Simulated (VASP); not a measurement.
# H on W(110): binding against coverage, part 5 of 10

Aim: adsorption energy and work function of H on W(110) from low coverage to a full layer.

VASP 6.6.1, plane waves and PAW; the level of theory is named at each step.

So far. Step 8 (The vacuum level with the adsorbate, coverage 1/1 …): The vacuum level lies 4.43 eV above the Fermi level at the upper face; the two faces differ by 0.53 eV, the step that the slab's dipole of -0.021 e·Å makes.

**9. Surface relaxation, cell 2 x 2, k-mesh 5×5×1**

This step: PBE; plane waves and PAW (W) (VASP 6.6.1).

System of this step: W(110). The cell holds 16 atoms: 16 W. Cell: a = 6.344 Å, b = 5.494 Å, c = 21.729 Å, α = 90.0°, β = 90.0°, γ = 54.7°. It derives from W. 4 layers of bcc W, cut at this functional's lattice. Vacuum lies along c.

INCAR reads:

```
SYSTEM = W
PREC = Normal
ENCUT = 320
EDIFF = 1E-05
NELM = 120
ISMEAR = 1
SIGMA = 0.15
LREAL = Auto
ALGO = Fast
GGA = PE
NBANDS = 64
LASPH = .TRUE.
LORBIT = 11
LWAVE = .FALSE.
LCHARG = .FALSE.
KPAR = 2
NCORE = 4
IBRION = 2
NSW = 30
ISIF = 2
EDIFFG = -0.03
POTIM = 0.4
MAXMIX = 40
IDIPOL = 3
LDIPOL = .TRUE.
DIPOL = 0.5 0.5 0.5
```

POSCAR reads:

```
W
1.0
    6.3441232764      0.0000000000      0.0000000000
    3.1720616382      4.4859725894      0.0000000000
    0.0000000000      0.0000000000     21.7289588841
W
16
Selective dynamics
Direct
    0.7500000000      0.5000000000      0.3451615000  F F F
    0.2500000000      0.5000000000      0.3451615000  F F F
    0.7500000000      0.0000000000      0.3451615000  F F F
    0.2500000000      0.0000000000      0.3451615000  F F F
    0.0000000000      0.0000000000      0.4483871700  F F F
    0.5000000000      0.0000000000      0.4483871700  F F F
    0.0000000000      0.5000000000      0.4483871700  F F F
    0.5000000000      0.5000000000      0.4483871700  F F F
    0.7500000000      0.5000000000      0.5516128300  T T T
    0.2500000000      0.5000000000      0.5516128300  T T T
    0.7500000000      0.0000000000      0.5516128300  T T T
    0.2500000000      0.0000000000      0.5516128300  T T T
    0.0000000000      0.0000000000      0.6548385000  T T T
    0.5000000000      0.0000000000      0.6548385000  T T T
    0.0000000000      0.5000000000      0.6548385000  T T T
    0.5000000000      0.5000000000      0.6548385000  T T T
```

KPOINTS reads:

```
Automatic mesh
0
Gamma
5 5 1
0 0 0
```

Potentials, in the order of the species: W (PBE family, release 64).

Launch:

```bash
mpirun -np 8 vasp_std
```

The log of the run:

```text
[banner, memory and clock lines left out]
running    8 mpi-ranks, on    1 nodes
[...]
LDA part: xc-table for (Slater+PW92), standard interpolation
 POSCAR, INCAR and KPOINTS ok, starting setup
[...]
entering main loop
       N       E                     dE             d eps       ncg     rms          rms(c)
DAV:   1     0.355887517160E+03    0.35589E+03   -0.28070E+04  1152   0.823E+02
DAV:   2    -0.153450922609E+03   -0.50934E+03   -0.48047E+03  1640   0.216E+02
DAV:   3    -0.204428891351E+03   -0.50978E+02   -0.48766E+02  1408   0.670E+01
DAV:   4    -0.208526756814E+03   -0.40979E+01   -0.40261E+01  1984   0.157E+01
[...]
RMM:  24    -0.196236794573E+03   -0.29859E-04   -0.48721E-06   693   0.570E-03    0.423E-03
RMM:  25    -0.196236805525E+03   -0.10952E-04   -0.18382E-06   584   0.438E-03    0.202E-03
RMM:  26    -0.196236808662E+03   -0.31372E-05   -0.93326E-07   457   0.305E-03
   1 F= -.19623681E+03 E0= -.19623478E+03  d E =-.196237E+03
[... from here on, the cycles between the ionic steps are left out ...]
   2 F= -.19634634E+03 E0= -.19634499E+03  d E =-.109535E+00
   3 F= -.19635801E+03 E0= -.19635588E+03  d E =-.121202E+00
   4 F= -.19635804E+03 E0= -.19635584E+03  d E =-.121231E+00
   5 F= -.19636404E+03 E0= -.19636200E+03  d E =-.600367E-02
   6 F= -.19637626E+03 E0= -.19637472E+03  d E =-.182189E-01
   7 F= -.19637294E+03 E0= -.19637266E+03  d E =-.149052E-01
   8 F= -.19637955E+03 E0= -.19637848E+03  d E =-.215084E-01
   9 F= -.19637956E+03 E0= -.19637852E+03  d E =-.215219E-01
  10 F= -.19637957E+03 E0= -.19637882E+03  d E =-.713335E-05
  11 F= -.19637970E+03 E0= -.19637881E+03  d E =-.143031E-03
[...]
reached required accuracy - stopping structural energy minimisation
```

Run time: 54 s. Hardware: 8 MPI ranks of Intel Xeon 6975P-C (Granite Rapids), shared host; peak memory 1.5 GiB.

Parts of OUTCAR (step 9):

```text
  Total      -23.3363013    -13.5939057     -7.2093471      0.0000000      0.0000000      0.0000000
  in kB      -60.4610184    -35.2198652    -18.6783871      0.0000000      0.0000000      0.0000000
  external PRESSURE =     -38.1197569 kB  Pullay stress =       0.0000000 kB

 POSITION                                       TOTAL-FORCE (eV/Angst)
 -----------------------------------------------------------------------------------
      6.34412      2.24299      7.50000         0.000000     -0.000000      0.683545
      3.17206      2.24299      7.50000         0.000000     -0.000000      0.683545
      4.75809      0.00000      7.50000         0.000000      0.000000      0.683545
      1.58603      0.00000      7.50000        -0.000000     -0.000000      0.683545
      0.00000      0.00000      9.74299         0.000000      0.000000     -0.684102
      3.17206      0.00000      9.74299         0.000000      0.000000     -0.684102
      1.58603      2.24299      9.74299         0.000000     -0.000000     -0.684102
      4.75809      2.24299      9.74299         0.000000      0.000000     -0.684102
      6.34412      2.24299     11.99386         0.000000      0.000000     -0.003043
      3.17206      2.24299     11.99386         0.000000      0.000000     -0.003043
      4.75809      0.00000     11.99386         0.000000      0.000000     -0.003043
      1.58603      0.00000     11.99386         0.000000      0.000000     -0.003043
      0.00000      0.00000     14.14394        -0.000000      0.000000      0.003600
      3.17206      0.00000     14.14394        -0.000000     -0.000000      0.003600
      1.58603      2.24299     14.14394         0.000000      0.000000      0.003600
      4.75809      2.24299     14.14394        -0.000000     -0.000000      0.003600
 -----------------------------------------------------------------------------------
    total drift:                                0.000000     -0.000000     -0.005958

  FREE ENERGIE OF THE ION-ELECTRON SYSTEM (eV)
  ---------------------------------------------------
  free  energy   TOTEN  =      -196.3797043964 eV

  energy  without entropy=     -196.3770353535  energy(sigma->0) =     -196.37881472

[... 1 part as in an earlier step ...]

[... 3 further parts left out ...]
[key lines of the parts left out:]
E-fermi :   0.4087
```

Step by step:

| step | energy less that of the first step (eV) | largest force (eV/Å) |
| --- | --- | --- |
| 1 | 0.0000 | 0.7305 |
| 2 | -0.1095 | 0.3318 |
| 3 | -0.1212 | 0.1464 |
| 4 | -0.1212 | 0.1472 |
| 5 | -0.1272 | 0.1286 |
| 6 | -0.1394 | 0.0741 |
| 7 | -0.1361 | 0.1103 |
| 8 | -0.1427 | 0.0352 |
| 9 | -0.1428 | 0.0318 |
| 10 | -0.1428 | 0.0341 |
| 11 | -0.1429 | 0.0036 |

The atoms that moved most (Å):

| atom | dx | dy | dz | length |
| --- | --- | --- | --- | --- |
| W13 | 0.000 | 0.000 | -0.085 | 0.085 |
| W14 | 0.000 | 0.000 | -0.085 | 0.085 |
| W15 | 0.000 | 0.000 | -0.085 | 0.085 |
| W16 | 0.000 | 0.000 | -0.085 | 0.085 |
| W9 | 0.000 | 0.000 | 0.008 | 0.008 |
| W10 | 0.000 | 0.000 | 0.008 | 0.008 |
| W11 | 0.000 | 0.000 | 0.008 | 0.008 |
| W12 | 0.000 | 0.000 | 0.008 | 0.008 |

The relaxed structure:

```xyz
16
Lattice="6.3441 0.0000 0.0000 3.1721 4.4860 0.0000 0.0000 0.0000 21.7290" Properties=species:S:1:pos:R:3
W     6.3441    2.2430    7.5000
W     3.1721    2.2430    7.5000
W     4.7581    0.0000    7.5000
W     1.5860    0.0000    7.5000
W     0.0000    0.0000    9.7430
W     3.1721    0.0000    9.7430
W     1.5860    2.2430    9.7430
W     4.7581    2.2430    9.7430
W     6.3441    2.2430   11.9939
W     3.1721    2.2430   11.9939
W     4.7581    0.0000   11.9939
W     1.5860    0.0000   11.9939
W     0.0000    0.0000   14.1439
W     3.1721    0.0000   14.1439
W     1.5860    2.2430   14.1439
W     4.7581    2.2430   14.1439
```

The run ended after 11 ionic steps, 0.143 eV below its first step, once the forces on the free atoms met EDIFFG = -0.03.

**10. The vacuum level, cell 2 x 2, k-mesh 5×5×1**

INCAR reads:

```
SYSTEM = W
PREC = Normal
ENCUT = 320
EDIFF = 1E-06
NELM = 120
ISMEAR = 1
SIGMA = 0.15
LREAL = Auto
ALGO = Fast
GGA = PE
NBANDS = 64
LASPH = .TRUE.
LORBIT = 11
LWAVE = .FALSE.
LCHARG = .FALSE.
KPAR = 2
NCORE = 4
IDIPOL = 3
LDIPOL = .TRUE.
DIPOL = 0.5 0.5 0.499
LVHAR = .TRUE.
LVACPOTAV = .TRUE.
```

POSCAR reads:

```
W
1.0
    6.3441232764      0.0000000000      0.0000000000
    3.1720616382      4.4859725894      0.0000000000
    0.0000000000      0.0000000000     21.7289588841
W
16
Selective dynamics
Direct
    0.7500000000      0.5000000000      0.3451615000  F F F
    0.2500000000      0.5000000000      0.3451615000  F F F
    0.7500000000      0.0000000000      0.3451615000  F F F
    0.2500000000      0.0000000000      0.3451615000  F F F
    0.0000000000      0.0000000000      0.4483871700  F F F
    0.5000000000      0.0000000000      0.4483871700  F F F
    0.0000000000      0.5000000000      0.4483871700  F F F
    0.5000000000      0.5000000000      0.4483871700  F F F
    0.7500000000      0.5000000000      0.5519757552  T T T
    0.2500000000      0.5000000000      0.5519757552  T T T
    0.7500000000      0.0000000000      0.5519757552  T T T
    0.2500000000      0.0000000000      0.5519757552  T T T
    0.0000000000      0.0000000000      0.6509257998  T T T
    0.5000000000      0.0000000000      0.6509257998  T T T
    0.0000000000      0.5000000000      0.6509257998  T T T
    0.5000000000      0.5000000000      0.6509257998  T T T
```

KPOINTS is that of step 9.

Launch:

```bash
mpirun -np 8 vasp_std
```

The log of the run:

```text
[... set-up lines as in an earlier step ...]
 entering main loop
       N       E                     dE             d eps       ncg     rms          rms(c)
DAV:   1     0.361277423590E+03    0.36128E+03   -0.28113E+04  1152   0.823E+02
DAV:   2    -0.153044060632E+03   -0.51432E+03   -0.48490E+03  1632   0.217E+02
DAV:   3    -0.204349648846E+03   -0.51306E+02   -0.49033E+02  1392   0.676E+01
DAV:   4    -0.208643337980E+03   -0.42937E+01   -0.42248E+01  1984   0.159E+01
[...]
RMM:  26    -0.196379700593E+03   -0.11010E-04   -0.10450E-06   826   0.269E-03    0.311E-03
RMM:  27    -0.196379703782E+03   -0.31890E-05   -0.41251E-07   768   0.171E-03    0.227E-03
RMM:  28    -0.196379704686E+03   -0.90434E-06   -0.17486E-07   588   0.119E-03
 [... a notice as in an earlier step ...]

   1 F= -.19637970E+03 E0= -.19637881E+03  d E =-.267023E-02
```

Wall time 18 s (8 MPI ranks); peak memory 1.4 GiB.

OUTCAR, selected parts (step 10):

```text
  Total      -23.3407244    -13.5932866     -7.2157277      0.0000000      0.0000000      0.0000000
  in kB      -60.4724781    -35.2182610    -18.6949183      0.0000000      0.0000000      0.0000000
  external PRESSURE =     -38.1285525 kB  Pullay stress =       0.0000000 kB

 POSITION                                       TOTAL-FORCE (eV/Angst)
 -----------------------------------------------------------------------------------
      6.34412      2.24299      7.50000        -0.000000     -0.000000      0.683739
      3.17206      2.24299      7.50000        -0.000000      0.000000      0.683739
      4.75809      0.00000      7.50000         0.000000     -0.000000      0.683739
      1.58603      0.00000      7.50000        -0.000000     -0.000000      0.683739
      0.00000      0.00000      9.74299        -0.000000      0.000000     -0.684750
      3.17206      0.00000      9.74299        -0.000000     -0.000000     -0.684750
      1.58603      2.24299      9.74299         0.000000     -0.000000     -0.684750
      4.75809      2.24299      9.74299        -0.000000      0.000000     -0.684750
      6.34412      2.24299     11.99386        -0.000000     -0.000000     -0.000847
      3.17206      2.24299     11.99386        -0.000000     -0.000000     -0.000847
      4.75809      0.00000     11.99386        -0.000000     -0.000000     -0.000847
      1.58603      0.00000     11.99386        -0.000000     -0.000000     -0.000847
      0.00000      0.00000     14.14394        -0.000000      0.000000      0.001858
      3.17206      0.00000     14.14394         0.000000     -0.000000      0.001858
      1.58603      2.24299     14.14394         0.000000     -0.000000      0.001858
      4.75809      2.24299     14.14394        -0.000000      0.000000      0.001858
 -----------------------------------------------------------------------------------
    total drift:                                0.000000     -0.000000     -0.004709

  FREE ENERGIE OF THE ION-ELECTRON SYSTEM (eV)
  ---------------------------------------------------
  free  energy   TOTEN  =      -196.3797046860 eV

  energy  without entropy=     -196.3770344566  energy(sigma->0) =     -196.37881461

[... 2 parts as in an earlier step ...]

[... 1 further part left out ...]
[key lines of the parts left out:]
E-fermi :   0.4083
```

The planar average of the electrostatic potential oscillates, so the rows of the table below give means over windows of 1 Å about each position, cut where the curve ends. Its maxima inside the range that stand out by 2 % of the span (Å: eV): 8.6: -2.54, 10.9: -2.77, 13.1: -3.56. Its minima: 7.5: -11.9, 9.7: -12.6, 12.0: -12.6, 14.1: -11.9.

Zero at the Fermi level. Planar average of the electrostatic potential against height; means over each step:

| height (Å) | planar average of the electrostatic potential (eV) |
| --- | --- |
| 0 | 4.94 |
| 1 | 4.95 |
| 2 | 4.95 |
| 3 | 4.94 |
| 4 | 4.93 |
| 5 | 4.73 |
| 6 | 2.52 |
| 7 | -7.64 |
| 8 | -8.06 |
| 9 | -6.11 |
| 10 | -10.4 |
| 11 | -4.72 |
| 12 | -11.2 |
| 13 | -5.24 |
| 14 | -10.4 |
| 15 | -3.47 |
| 16 | 3.82 |
| 17 | 4.74 |
| 18 | 4.82 |
| 19 | 4.83 |
| 20 | 4.83 |
| 21 | 4.84 |

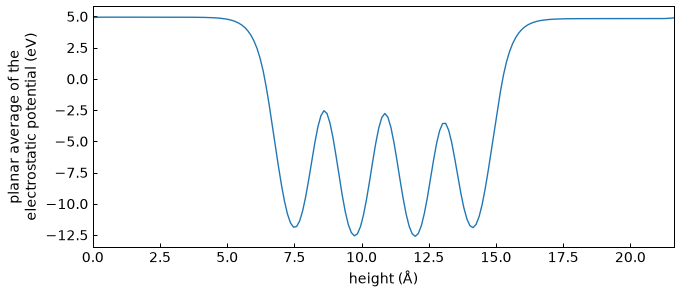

Planar average of the electrostatic potential against height.

The vacuum level lies 4.83 eV above the Fermi level at the upper face; the two faces differ by 0.12 eV, the step that the slab's dipole of -0.018 e·Å makes.

The program found no field-free point at its default tolerance, but its printed level agrees with the flat part of the planar average.

**11. Relaxing the adsorbate, coverage 1/4, k-mesh 5×5×1**

This step: PBE; plane waves and PAW (W, H) (VASP 6.6.1).

System of this step: HW16 (W(110)). The cell holds 17 atoms: 16 W and 1 H. Cell: a = 6.344 Å, b = 5.494 Å, c = 21.729 Å, α = 90.0°, β = 90.0°, γ = 54.7°. It derives from W. 1 H over hollow sites of a 2 x 2 cell of W(110). Vacuum lies along c.

INCAR reads:

```
SYSTEM = HW16
PREC = Normal
ENCUT = 320
EDIFF = 1E-05
NELM = 120
ISMEAR = 1
SIGMA = 0.15
LREAL = Auto
ALGO = Fast
GGA = PE
NBANDS = 65
LASPH = .TRUE.
LORBIT = 11
LWAVE = .FALSE.
LCHARG = .FALSE.
KPAR = 2
NCORE = 4
IBRION = 2
NSW = 45
ISIF = 2
EDIFFG = -0.03
POTIM = 0.4
MAXMIX = 40
IDIPOL = 3
LDIPOL = .TRUE.
DIPOL = 0.5 0.5 0.51
```

POSCAR reads:

```
HW16
1.0
    6.3441232764      0.0000000000      0.0000000000
    3.1720616382      4.4859725894      0.0000000000
    0.0000000000      0.0000000000     21.7289588841
W H
16 1
Selective dynamics
Direct
    0.7500000000      0.5000000000      0.3451615000  F F F
    0.2500000000      0.5000000000      0.3451615000  F F F
    0.7500000000      0.0000000000      0.3451615000  F F F
    0.2500000000      0.0000000000      0.3451615000  F F F
    0.0000000000      0.0000000000      0.4483871700  F F F
    0.5000000000      0.0000000000      0.4483871700  F F F
    0.0000000000      0.5000000000      0.4483871700  F F F
    0.5000000000      0.5000000000      0.4483871700  F F F
    0.7500000000      0.5000000000      0.5519757600  T T T
    0.2500000000      0.5000000000      0.5519757600  T T T
    0.7500000000      0.0000000000      0.5519757600  T T T
    0.2500000000      0.0000000000      0.5519757600  T T T
    0.0000000000      0.0000000000      0.6509258000  T T T
    0.5000000000      0.0000000000      0.6509258000  T T T
    0.0000000000      0.5000000000      0.6509258000  T T T
    0.5000000000      0.5000000000      0.6509258000  T T T
    0.1875000000      0.1250000000      0.6877430300  T T T
```

KPOINTS is that of step 10.

PAW data sets: W and H (PBE family, release 64).

Launch:

```bash
mpirun -np 8 vasp_std
```

The log of the run:

```text
[banner, memory and clock lines left out]
running    8 mpi-ranks, on    1 nodes
[...]
LDA part: xc-table for (Slater+PW92), standard interpolation
 POSCAR, INCAR and KPOINTS ok, starting setup
[...]
entering main loop
       N       E                     dE             d eps       ncg     rms          rms(c)
DAV:   1     0.367435745291E+03    0.36744E+03   -0.28344E+04  1170   0.817E+02
DAV:   2    -0.155629055089E+03   -0.52306E+03   -0.48746E+03  1619   0.218E+02
DAV:   3    -0.208689483733E+03   -0.53060E+02   -0.50674E+02  1419   0.683E+01
DAV:   4    -0.212860056039E+03   -0.41706E+01   -0.40867E+01  1948   0.159E+01
[...]
RMM:  26    -0.200357762351E+03   -0.43539E-04   -0.31420E-06   706   0.455E-03    0.320E-03
RMM:  27    -0.200357778379E+03   -0.16028E-04   -0.13761E-06   583   0.367E-03    0.211E-03
RMM:  28    -0.200357785244E+03   -0.68643E-05   -0.61706E-07   402   0.266E-03
   1 F= -.20035779E+03 E0= -.20035128E+03  d E =-.200358E+03
[... from here on, the cycles between the ionic steps are left out ...]
   2 F= -.20046153E+03 E0= -.20045557E+03  d E =-.103745E+00
   3 F= -.20047039E+03 E0= -.20046467E+03  d E =-.112604E+00
   4 F= -.20049402E+03 E0= -.20048858E+03  d E =-.236304E-01
   5 F= -.20051984E+03 E0= -.20051528E+03  d E =-.494473E-01
   6 F= -.20053726E+03 E0= -.20053238E+03  d E =-.174281E-01
   7 F= -.20054719E+03 E0= -.20054182E+03  d E =-.273496E-01
   8 F= -.20055160E+03 E0= -.20054605E+03  d E =-.441530E-02
   9 F= -.20055385E+03 E0= -.20054806E+03  d E =-.666413E-02
  10 F= -.20055683E+03 E0= -.20055108E+03  d E =-.298071E-02
  11 F= -.20055753E+03 E0= -.20055180E+03  d E =-.367569E-02
  12 F= -.20055840E+03 E0= -.20055267E+03  d E =-.875224E-03
 trial-energy change:   -0.000875  1 .order   -0.000890   -0.001605   -0.000174
 step:   1.7152(harm=  1.7152)  dis= 0.00574  next Energy=  -200.558426 (dE=-0.900E-03)
 reached required accuracy - stopping structural energy minimisation
```

Run time: 74 s. Hardware: 8 MPI ranks; peak memory 1.5 GiB.

From OUTCAR (step 11):

```text
  Total      -23.7142164    -14.5710139     -6.9820222      0.0000000      0.2401561      0.0000000
  in kB      -61.4401425    -37.7514127    -18.0894208      0.0000000      0.6222101      0.0000000
  external PRESSURE =     -39.0936587 kB  Pullay stress =       0.0000000 kB

 POSITION                                       TOTAL-FORCE (eV/Angst)
 -----------------------------------------------------------------------------------
      6.34412      2.24299      7.50000        -0.014279      0.004536      0.652280
      3.17206      2.24299      7.50000         0.014279      0.004536      0.652280
      4.75809      0.00000      7.50000         0.000000     -0.026923      0.695270
      1.58603      0.00000      7.50000         0.000000      0.014724      0.610838
      0.00000      0.00000      9.74299         0.006217     -0.000254     -0.635793
      3.17206      0.00000      9.74299        -0.006217     -0.000254     -0.635793
      1.58603      2.24299      9.74299         0.000000     -0.004435     -0.683369
      4.75809      2.24299      9.74299         0.000000     -0.032116     -0.681267
      6.34555      2.23731     12.00053         0.004708     -0.005207     -0.005051
      3.17063      2.23731     12.00053        -0.004708     -0.005207     -0.005051
      7.93015      4.47415     11.98951         0.000000     -0.001138      0.008359
      4.75809      4.47902     11.99265         0.000000      0.008080      0.004133
      3.15385      4.45674     14.17634        -0.003580      0.018463      0.011750
      6.36233      4.45674     14.17634         0.003580      0.018463      0.011750
[...]
-----------------------------------------------------------------------------------
    total drift:                                0.000005     -0.016504     -0.004361

  FREE ENERGIE OF THE ION-ELECTRON SYSTEM (eV)
  ---------------------------------------------------
  free  energy   TOTEN  =      -200.5584010835 eV

  energy  without entropy=     -200.5412181536  energy(sigma->0) =     -200.55267344

[... 2 parts as in an earlier step ...]

[... 2 further parts left out ...]
[key lines of the parts left out:]
E-fermi :   0.4557
```

Relaxation path:

| step | energy less that of the first step (eV) | largest force (eV/Å) |
| --- | --- | --- |
| 1 | 0.0000 | 1.1794 |
| 2 | -0.1037 | 0.7467 |
| 3 | -0.1126 | 0.5967 |
| 4 | -0.1362 | 0.5143 |
| 5 | -0.1621 | 0.6586 |
| 6 | -0.1795 | 0.4226 |
| 7 | -0.1894 | 0.2068 |
| 8 | -0.1938 | 0.1127 |
| 9 | -0.1961 | 0.1252 |
| 10 | -0.1990 | 0.0661 |
| 11 | -0.1997 | 0.0853 |
| 12 | -0.2006 | 0.0229 |

The atoms that moved most (Å):

| atom | dx | dy | dz | length |
| --- | --- | --- | --- | --- |
| H17 | 0.000 | 0.080 | 0.295 | 0.306 |
| W14 | 0.018 | -0.029 | 0.032 | 0.047 |
| W13 | -0.018 | -0.029 | 0.032 | 0.047 |
| W15 | 0.000 | 0.007 | 0.026 | 0.027 |
| W16 | 0.000 | -0.020 | 0.002 | 0.020 |
| W11 | 0.000 | -0.012 | -0.004 | 0.013 |
| W9 | 0.001 | -0.006 | 0.007 | 0.009 |
| W10 | -0.001 | -0.006 | 0.007 | 0.009 |

The relaxed structure:

```
W H
1.0
     6.34412    0.00000    0.00000
     3.17206    4.48597    0.00000
     0.00000    0.00000   21.72896
W H
16 1
Cartesian
  6.3441 2.2430 7.5000
  3.1721 2.2430 7.5000
  4.7581 0.0000 7.5000
  1.5860 0.0000 7.5000
  0.0000 0.0000 9.7430
  3.1721 0.0000 9.7430
  1.5860 2.2430 9.7430
  4.7581 2.2430 9.7430
  6.3456 2.2373 12.0005
  3.1706 2.2373 12.0005
  4.7581 -0.0118 11.9895
  1.5860 -0.0070 11.9926
  -0.0182 -0.0292 14.1763
  3.1903 -0.0292 14.1763
  1.5860 2.2500 14.1698
  4.7581 2.2228 14.1462
  1.5860 0.6412 15.2391
```

The run ended after 12 ionic steps, 0.201 eV below its first step, once the forces on the free atoms met EDIFFG = -0.03.

(Part 5 of 10 ends here.)

[Lines on the potential files, build, host, timing and source positions are cut from VASP's logs without a mark.]

[Logs are printed without paths, hosts, clocks, repeated set-up lines and the standing remarks that a program may print on its own settings, such as how far it seeks lower states.]

[Hosts, paths, dates, database ids (printed as entryN), source tags and the programs' standing remarks are cut or masked in the printed files.]

[Runs that stopped without an error message from VASP are left out.]

[In band tables of VASP the shares of atoms and orbitals are scaled to a sum of 1 inside the atoms' spheres.]
